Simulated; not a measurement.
# Run report: CH₈BClSi₂, nudged elastic band (part 2 of 2)

The same run, continued: CH₈BClSi₂; RKS BHLYP-D4/def2-SVP. One setting was made poor on purpose. It belongs to a series of runs on one base structure; here: band between the two ends.

Geometry of the input (Å):
```
B  -0.4045  2.0797  1.2451
Si -1.3603  0.7752  0.0511
Si 0.4845  -0.3192  -0.9171
C  0.7784  -2.0396  -0.2541
Cl 2.1206  0.8765  -0.3427
H  -0.1831  3.2010  0.8902
H  -0.0155  1.7364  2.3245
H  -2.1789  -0.2315  0.7765
H  -2.1996  1.3922  -1.0068
H  0.4743  -0.3250  -2.3972
H  1.7207  -2.4459  -0.6315
H  -0.0348  -2.7047  -0.5618
H  0.8188  -2.0299  0.8384
```

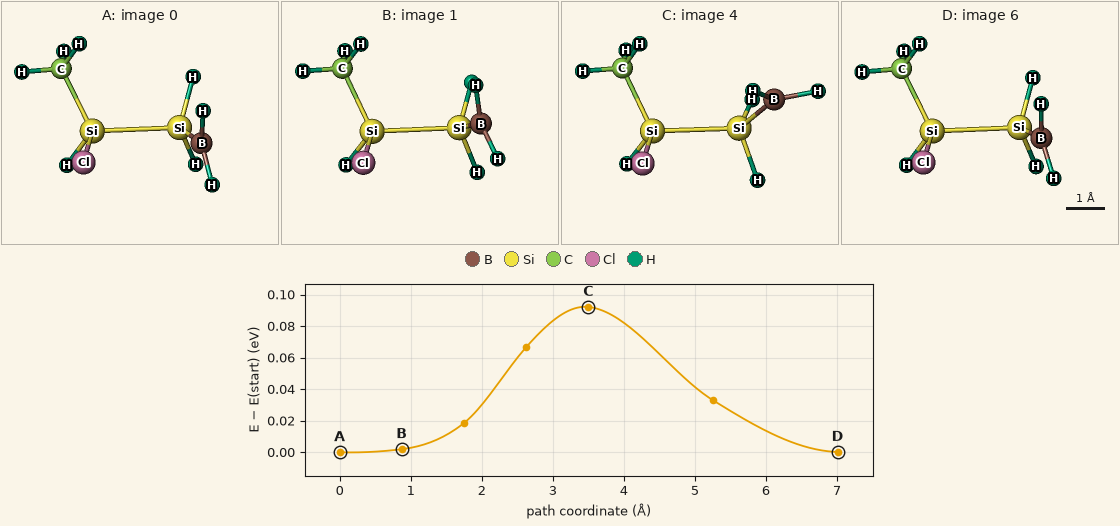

*Images of the last band (counted from 0; ball-and-stick, seen at a tilt) above the energy along the path; the line is a cubic interpolation that uses the forces.*

The highest image is number 4, 0.092 eV above the start and 0.092 eV above the end (the climbing image); start and end have the same energy. The path is 7.01 Å long. The band converged in 32 iterations.

```
Total energy: -30111.27951269 eV, -1106.5691119330 hartree
Atom 0 at    -0.565079     1.804117     1.571324 Å, force    -0.017540    -0.007335    -0.004079 eV/Å
Atom 1 at    -1.241065     0.866986    -0.087898 Å, force     0.006206     0.011485     0.000528 eV/Å
Atom 2 at     0.435154    -0.396655    -1.120846 Å, force    -0.000966    -0.005996     0.000096 eV/Å
Atom 3 at     0.942352    -1.903098    -0.137644 Å, force    -0.002948     0.002083    -0.005118 eV/Å
Atom 4 at     2.074787     0.896372    -1.233601 Å, force    -0.000366     0.001119    -0.001773 eV/Å
Atom 5 at    -1.338824     2.384100     2.279507 Å, force     0.004979    -0.000849     0.009418 eV/Å
Atom 6 at     0.591415     1.816915     1.879545 Å, force     0.001231    -0.001669    -0.008408 eV/Å
Atom 7 at    -2.420637     0.015561     0.230410 Å, force     0.002217     0.002472    -0.001455 eV/Å
Atom 8 at    -1.692913     1.913393    -1.046152 Å, force     0.003046    -0.001056     0.002843 eV/Å
Atom 9 at     0.099899    -0.786995    -2.509076 Å, force     0.000992    -0.003175     0.001614 eV/Å
Atom 10 at     1.790850    -2.404597    -0.611136 Å, force     0.000635     0.001149     0.003638 eV/Å
Atom 11 at     0.111734    -2.613733    -0.079256 Å, force     0.001419    -0.000120     0.001360 eV/Å
Atom 12 at     1.232924    -1.627165     0.879423 Å, force     0.001094     0.001892     0.001335 eV/Å
Dipole moment:    -0.206702    -0.270837     0.182605 e Å
this run last wrote the band of iteration 32 to [file]; this run last wrote the band within `neb.f_tol` of iteration 30 to [file]
```

**The last band as extended XYZ (Å, eV, eV/Å)**
```
13
Properties=species:S:1:pos:R:3:forces:R:3 image=0 energy=-30111.37144
B    -0.4045    2.0797    1.2451    0.0032  -0.0001   0.0002
Si   -1.3603    0.7752    0.0511   -0.0068  -0.0015   0.0021
Si    0.4845   -0.3192   -0.9171    0.0075  -0.0089  -0.0071
C     0.7784   -2.0396   -0.2541   -0.0130   0.0082   0.0087
Cl    2.1206    0.8765   -0.3427    0.0013  -0.0006  -0.0001
H    -0.1831    3.2010    0.8902   -0.0032  -0.0120   0.0039
H    -0.0155    1.7364    2.3245   -0.0039   0.0045  -0.0103
H    -2.1789   -0.2315    0.7765    0.0016   0.0095  -0.0027
H    -2.1996    1.3922   -1.0068    0.0063  -0.0054   0.0087
H     0.4743   -0.3250   -2.3972    0.0002  -0.0009   0.0096
H     1.7207   -2.4459   -0.6315    0.0014   0.0024  -0.0016
H    -0.0348   -2.7047   -0.5618    0.0063   0.0053   0.0021
H     0.8188   -2.0299    0.8384   -0.0009  -0.0004  -0.0136
13
Properties=species:S:1:pos:R:3:forces:R:3 image=1 energy=-30111.36950
B    -0.4203    1.9144    1.3284    0.0018  -0.0011   0.0027
Si   -1.3668    0.8199   -0.0653    0.0010   0.0003   0.0008
Si    0.4590   -0.3262   -1.0015    0.0062   0.0014   0.0006
C     0.8172   -1.9436   -0.1412   -0.0010   0.0003   0.0021
Cl    2.0856    0.9585   -0.6459   -0.0038  -0.0018   0.0020
H    -0.1974    3.0800    1.1799    0.0023   0.0004  -0.0031
H    -0.0223    1.3845    2.3268   -0.0039   0.0028  -0.0031
H    -2.3120   -0.1777    0.5017    0.0000  -0.0008   0.0018
H    -2.0726    1.6028   -1.1091   -0.0020  -0.0009   0.0014
H     0.3854   -0.5176   -2.4668   -0.0005   0.0006  -0.0002
H     1.7525   -2.3774   -0.5051    0.0018  -0.0006  -0.0017
H     0.0084   -2.6573   -0.3257   -0.0014  -0.0006  -0.0037
H     0.9039   -1.7951    0.9383   -0.0006   0.0001   0.0004
13
Properties=species:S:1:pos:R:3:forces:R:3 image=2 energy=-30111.35294
B    -0.4851    1.7839    1.4608    0.0085  -0.0035   0.0077
Si   -1.3281    0.8560   -0.1108   -0.0142  -0.0132  -0.0108
Si    0.4340   -0.3398   -1.0928   -0.0024   0.0114  -0.0019
C     0.8964   -1.8561   -0.1065    0.0040   0.0023  -0.0059
Cl    2.0580    0.9859   -1.0465   -0.0014   0.0038   0.0065
H    -0.4793    2.9728    1.5924    0.0313   0.0112  -0.0157
H     0.0563    1.1248    2.3030   -0.0155  -0.0046   0.0097
H    -2.3517   -0.1231    0.3472   -0.0051  -0.0075   0.0044
H    -1.9548    1.7593   -1.1063   -0.0094  -0.0024  -0.0012
H     0.2083   -0.6921   -2.5124    0.0047   0.0056   0.0009
H     1.7893   -2.3307   -0.5226   -0.0009   0.0012   0.0036
H     0.0776   -2.5820   -0.1255    0.0008  -0.0028  -0.0008
H     1.0998   -1.5936    0.9347   -0.0004  -0.0017   0.0037
13
Properties=species:S:1:pos:R:3:forces:R:3 image=3 energy=-30111.30488
B    -0.5498    1.7970    1.5221   -0.0224   0.0025  -0.0301
Si   -1.2485    0.8881   -0.1412   -0.0009   0.0092   0.0082
Si    0.4439   -0.3905   -1.1266    0.0142  -0.0032  -0.0087
C     0.9274   -1.8690   -0.0916    0.0031  -0.0003  -0.0040
Cl    2.0892    0.9010   -1.2326   -0.0038   0.0069   0.0047
H    -1.0553    2.8041    1.9289    0.0330   0.0190  -0.0057
H     0.3531    1.3315    2.1554   -0.0116  -0.0308   0.0216
H    -2.3612   -0.0118    0.2804    0.0058  -0.0085   0.0047
H    -1.7987    1.8542   -1.1258   -0.0076  -0.0100   0.0023
H     0.1454   -0.8131   -2.5136   -0.0032   0.0020   0.0022
H     1.7991   -2.3716   -0.5200   -0.0025   0.0075   0.0019
H     0.1023   -2.5870   -0.0507   -0.0036   0.0012   0.0020
H     1.1736   -1.5679    0.9300   -0.0006   0.0045   0.0010
13
Properties=species:S:1:pos:R:3:forces:R:3 image=4 energy=-30111.27931
B    -0.5651    1.8041    1.5713   -0.0175  -0.0073  -0.0041
Si   -1.2411    0.8670   -0.0879    0.0062   0.0115   0.0005
Si    0.4352   -0.3967   -1.1208   -0.0010  -0.0060   0.0001
C     0.9424   -1.9031   -0.1376   -0.0029   0.0021  -0.0051
Cl    2.0748    0.8964   -1.2336   -0.0004   0.0011  -0.0018
H    -1.3388    2.3841    2.2795    0.0050  -0.0008   0.0094
H     0.5914    1.8169    1.8795    0.0012  -0.0017  -0.0084
H    -2.4206    0.0156    0.2304    0.0022   0.0025  -0.0015
H    -1.6929    1.9134   -1.0462    0.0030  -0.0011   0.0028
H     0.0999   -0.7870   -2.5091    0.0010  -0.0032   0.0016
H     1.7909   -2.4046   -0.6111    0.0006   0.0011   0.0036
H     0.1117   -2.6137   -0.0793    0.0014  -0.0001   0.0014
H     1.2329   -1.6272    0.8794    0.0011   0.0019   0.0013
13
Properties=species:S:1:pos:R:3:forces:R:3 image=5 energy=-30111.33844
B    -0.5008    1.7977    1.4957    0.0257  -0.0210  -0.0119
Si   -1.3033    0.9034   -0.1121    0.0015  -0.0090  -0.0016
Si    0.4290   -0.3703   -1.0704   -0.0007   0.0061   0.0129
C     0.8816   -1.8890   -0.0815   -0.0019   0.0041   0.0082
Cl    2.0962    0.8888   -1.1231    0.0041   0.0012   0.0044
H    -0.6291    1.3484    2.5987    0.0138  -0.0195   0.0012
H     0.1793    2.7726    1.3622   -0.0214   0.0283  -0.0028
H    -2.4374   -0.0061    0.1981   -0.0028  -0.0001  -0.0031
H    -1.7472    1.8769   -1.1415   -0.0021   0.0049  -0.0067
H     0.1263   -0.7449   -2.4701   -0.0029   0.0007   0.0012
H     1.7371   -2.3968   -0.5356   -0.0003  -0.0007  -0.0007
H     0.0415   -2.5896   -0.0515   -0.0077   0.0027   0.0001
H     1.1474   -1.6260    0.9457   -0.0053   0.0023  -0.0010
13
Properties=species:S:1:pos:R:3:forces:R:3 image=6 energy=-30111.37127
B    -0.4014    2.0353    1.2728    0.0075   0.0070   0.0114
Si   -1.3632    0.7867    0.0281   -0.0042  -0.0068  -0.0113
Si    0.4742   -0.3185   -0.9414   -0.0077   0.0014   0.0053
C     0.7855   -2.0163   -0.2322    0.0024   0.0075   0.0007
Cl    2.1116    0.9001   -0.4243   -0.0012  -0.0011   0.0016
H    -0.0061    1.6407    2.3322   -0.0003   0.0016  -0.0026
H    -0.1791    3.1712    0.9708    0.0006  -0.0004  -0.0004
H    -2.2146   -0.2198    0.7142    0.0006  -0.0015   0.0004
H    -2.1723    1.4505   -1.0239   -0.0016   0.0000  -0.0007
H     0.4444   -0.3697   -2.4195   -0.0027   0.0029  -0.0053
H     1.7260   -2.4242   -0.6123    0.0016  -0.0125   0.0052
H    -0.0264   -2.6962   -0.5085    0.0025   0.0028  -0.0046
H     0.8419   -1.9748    0.8586    0.0026  -0.0010   0.0002
```

**Key numbers**

| quantity | value |
| --- | --- |
| outcome | converged |
| highest image above the start | 0.092 eV |
| highest image above the end | 0.092 eV |
| wall time | 11 min (CPU time 22 min) |
| peak memory | 0.3 GiB |

**Remarks**

A deliberately poor setting: spring. Whether the highest image is a saddle point, and of what order, was not checked.

Hardware used: 2 threads of Arm Neoverse V1. The host was shared with other jobs. The program was a development build.
